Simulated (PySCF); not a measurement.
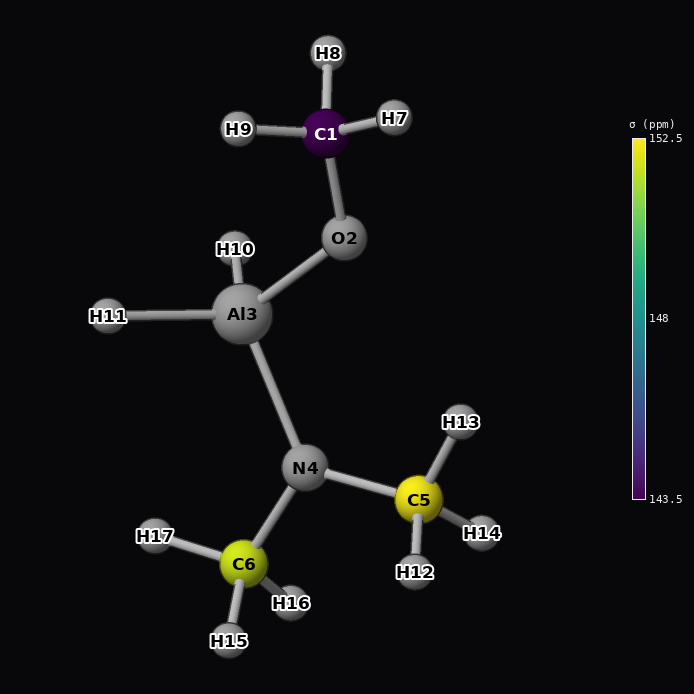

Atoms are coloured by their isotropic NMR shieldings (C only, the others grey). The species has charge −1 and is a spin singlet. The computed structure is the end point of a PBE0-D3(BJ)/def2-SVP optimisation. No frequency run is at hand to confirm it as a minimum. Level of theory: GIAO HF/pcSseg-1 NMR shielding, non-relativistic, gas phase (PySCF 2.14.0).

List the isotropic NMR shieldings of the C atoms.

```csv
atom,σ (ppm)
C1,143.6
C5,152.3
C6,151.8
```

The HF/pcSseg-1 NMR shielding run behind this (17 atoms in its input) took 8.7 s on one thread (processor not recorded).
